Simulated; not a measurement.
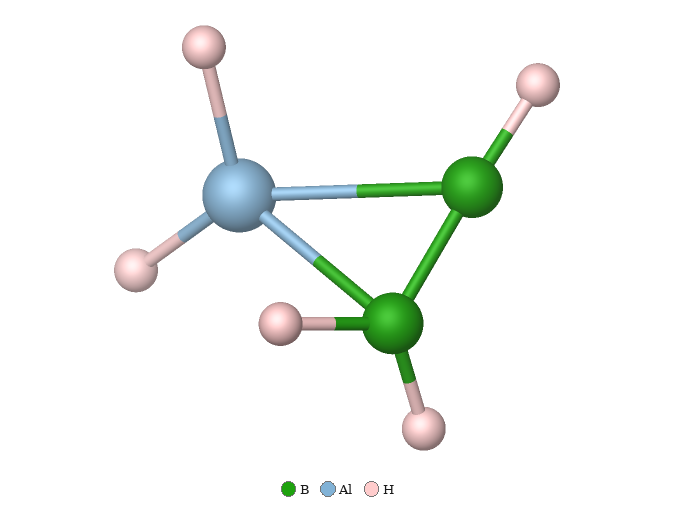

The picture shows the input geometry.

Input file:

```yaml
crystal:
  periodic: [false, false, false]
  atoms:
    - {symbol: B, position_ang: [-0.910322, 0.596770, -0.303386]}
    - {symbol: B, position_ang: [0.470348, 1.121704, -0.688409]}
    - {symbol: Al, position_ang: [0.413197, -0.880168, 0.535714]}
    - {symbol: H, position_ang: [-1.267963, -0.540830, -0.614385]}
    - {symbol: H, position_ang: [-1.587543, 1.177742, 0.495767]}
    - {symbol: H, position_ang: [1.527531, 1.580332, -0.951270]}
    - {symbol: H, position_ang: [1.436710, -1.591716, -0.454902]}
    - {symbol: H, position_ang: [0.010241, -1.520934, 1.925074]}
basis:
  gaussian: {orbitals: def2-SVP}
hamiltonian: {xc: {name: revPBE}, dispersion: d3bjatm}
md: {timestep: 1 fs, n_steps: 20, ensemble: nvt_langevin, temperature: 700, initial_velocities: maxwell_boltzmann, friction: 0.01, seed: 481}
```

Command:

```sh
dft run in.yaml --threads 2 --pin off --events-out ev --progress --plain --max-ram 4352MiB
```

Result (its end):

```
mean field -8023.29649753 eV, -294.8507078984 hartree, gradient 2.1e-5 eV, S^2 0.000000; 1 other end points of the search recorded, 0 dependent functions left out
the calculation of the forces begins
reference -8023.29654628 eV, -294.8507096899 hartree; 14, 14 occupied and 57, 57 virtual orbitals, 791 factors
md step    20: t =    20.00 fs  T =   308.8 K  F+E_penalty+E_count = -8023.61229238 eV  E_kin = 0.319278 eV  (26 SCF iters, 3 dispersion substeps)
Total energy: -8023.61234112 eV, -294.8623149366 hartree
Atom 0 at    -0.975976     0.705714    -0.360374 Å, force     0.874687    -0.394570    -0.235888 eV/Å
Atom 1 at     0.498422     1.224706    -0.649346 Å, force     0.012134     0.037687     0.527673 eV/Å
Atom 2 at     0.411159    -0.906562     0.562759 Å, force     0.144059     0.752247    -1.424234 eV/Å
Atom 3 at    -1.367716    -0.462954    -0.705114 Å, force     0.088464     0.630351     0.185674 eV/Å
Atom 4 at    -1.663568     1.425887     0.379974 Å, force     0.170085    -0.399604    -0.153030 eV/Å
Atom 5 at     1.616017     1.765538    -0.707702 Å, force    -0.669274    -0.410426    -0.110846 eV/Å
Atom 6 at     1.645516    -1.518909    -0.459954 Å, force    -0.758822     0.223999     0.792904 eV/Å
Atom 7 at    -0.538985    -1.557286     1.628464 Å, force     0.138667    -0.439684     0.417748 eV/Å
Dipole moment:     0.257438    -0.068833     0.197142 e Å
```

The calculation finished and met its thresholds.

Time and hardware: the run behind this (8 atoms in its input) needed 20 s of wall time on 2 threads of Arm Neoverse V1. The host was shared, and the program was a development build.
